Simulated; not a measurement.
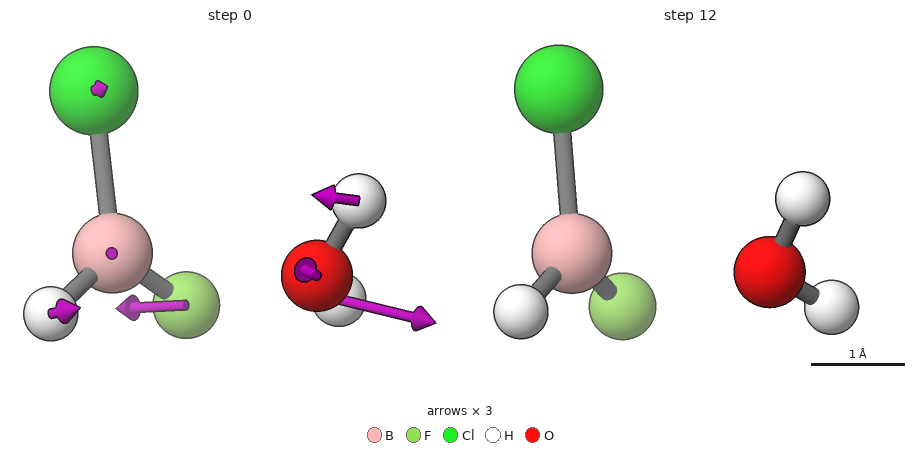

The structure of BH3OClF before (left) and after (right) a relaxation, at one scale. The purple arrows give the displacements, 3 times their true length.

A ball-and-stick model, seen at a tilt.

The run was meant to prepare an end point of a later path (reaction) calculation, from a guessed geometry; whether the relaxed structure still is that end point isn't judged here.

Computed with RHF/def2-SVPD.

The input:
```yaml
crystal:
  periodic: [false, false, false]
  atoms:
    - { symbol: B, position_ang: [-0.032846, -0.32166, -0.075366] }
    - { symbol: F, position_ang: [-0.134168, -0.622907, 1.202246] }
    - { symbol: Cl, position_ang: [1.520976, -0.623297, -0.865771] }
    - { symbol: H, position_ang: [-0.983705, -0.000865, -0.703869] }
    - { symbol: O, position_ang: [0.35388, 1.99938, 1.050691] }
    - { symbol: H, position_ang: [1.238666, 2.325786, 1.000608] }
    - { symbol: H, position_ang: [0.334398, 1.369762, 1.785262] }
basis:
  gaussian: { orbitals: def2-SVPD }
hamiltonian:
  xc: hf
relax:
  f_tol: 0.03
  max_steps: 50
output:
  orbitals: {}
```

Launched with:
```bash
dft run input.yaml --threads 2 --pin off --max-ram 3072MiB --backend cpu --events-out ev --progress --plain --runs-dir out
```

> Summarise the run.

After 10 accepted moves (12 points after the start) the energy has fallen by 0.101 eV. Largest force component: 1.1 eV/Å at the start, 0.024 eV/Å at the end. The line search rejected the trial steps at points 1, 5 of the run, counted from 0. H7 moves most after the best rigid fit: 0.42 Å. By element the largest moves are H 0.42 Å, F 0.32 Å, O 0.17 Å, Cl 0.07 Å, B 0.03 Å. Near-neighbour distances that change, for instance: O5–H7 0.968 → 0.945 Å, B1–Cl3 1.769 → 1.781 Å, B1–F2 1.317 → 1.311 Å.

Limits of the set-up: Hartree-Fock leaves out electron correlation.

The run behind this (7 atoms in its input) took 21 s on 2 threads of Arm Neoverse V1, with a peak memory of 0.23 GiB. The host was shared, so the time is rough. The program was a development build.
